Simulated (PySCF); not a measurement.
**C₇H₇NOS (SMILES C=Cc1coc(N)cc1=S): density, localisation and related maps**

Input file:

```
{"job": {"kind": "nmr", "xc": "PBE0", "basis": "pcSseg-1"}, "charge": 0, "multiplicity": 1}
C     -3.040319     0.584643    -0.879139
C     -2.261316    -0.195209    -0.141750
C     -0.810298    -0.117663    -0.042757
C     -0.049182     0.533994    -0.948702
O      1.299304     0.631500    -0.904335
C      1.943068     0.015946     0.110651
N      3.298075     0.122404     0.016389
C      1.278442    -0.675464     1.076160
C     -0.138410    -0.784286     1.064557
S     -0.949170    -1.604938     2.250767
H     -2.658361     1.384377    -1.491765
H     -4.108165     0.453671    -0.884851
H     -2.698149    -0.956563     0.490798
H     -0.445554     1.048323    -1.810389
H      3.660834     0.814823    -0.617264
H      3.844366    -0.089840     0.831941
H      1.827836    -1.153688     1.869778
```

Run with:

```sh
OMP_NUM_THREADS=1 python probes_run.py task.json out
```

Geometry: GFN2-xTB.

All numbers below come from PBE0/pcSseg-1, SCF density, gas phase, non-relativistic in PySCF.

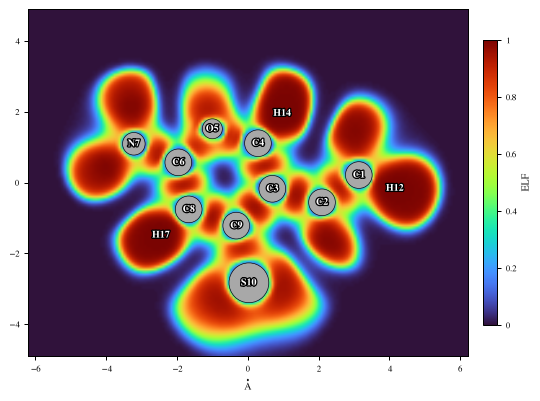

Figure 1. Electron localisation function on the plane of atoms O5, C6 and N7. Grey discs cover the atomic cores.

Describe what can be read from this map.

Answer.
- Atoms in the plane: C, O, N, S and H.
- C–C (1.33 Å): the ELF peaks at about 0.90 between the atoms; a short, multiple covalent bond.
- C–O (1.35 Å): the ELF peaks at about 0.90 between the atoms; a shared but strongly polarised pair.
- C–N (1.36 Å): the ELF peaks at about 0.90 between the atoms; a covalent bond.
- C–S (1.65 Å): the ELF peaks at about 0.90 between the atoms, as expected for localised, covalent bonding.
- C–C (1.42 Å): the ELF peaks at about 0.95 between the atoms; a covalent bond.
- The ELF also peaks beside S10 and O5, away from the bonds: lone-pair regions.

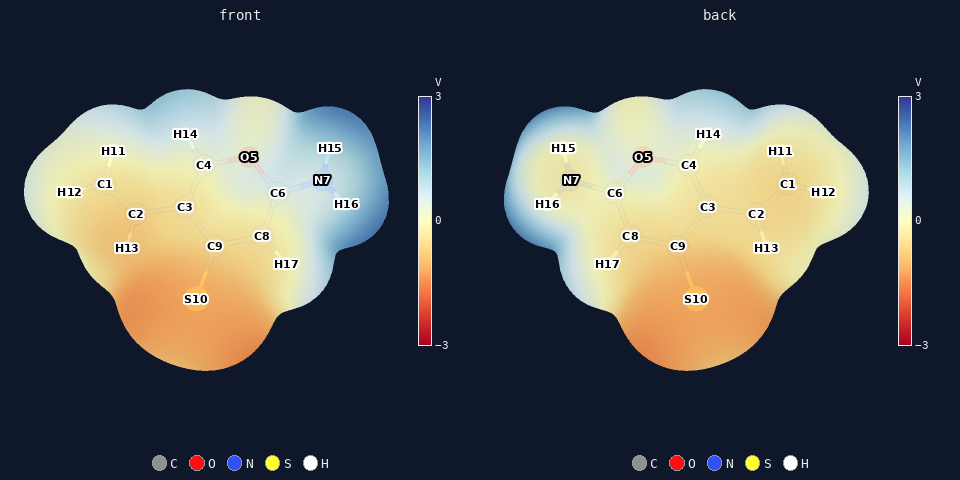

Figure 2. The molecular electrostatic potential painted on the density surface at 0.001 e/bohr³, seen from the front and from behind; red is negative and blue positive.

Which sites attract a positive test charge, and which a negative one?

Answer. A positive charge is drawn to the negative regions and a negative charge to the positive ones. The most negative region (about −1.4 V, or −32 kcal/mol for a unit charge) lies over S10, the most positive (about +2.2 V, or +51 kcal/mol for a unit charge) over H15 and H16.

What dipole moment does the calculation give?

Answer. Its dipole moment is 6.47 D.

Run time: the PBE0/pcSseg-1 NMR shielding run behind this (17 atoms in its input) took 2 min of wall time on one thread of Intel Xeon at 2.7 GHz, with a peak memory of 0.94 GiB. The host was shared with other jobs, which can slow a run.
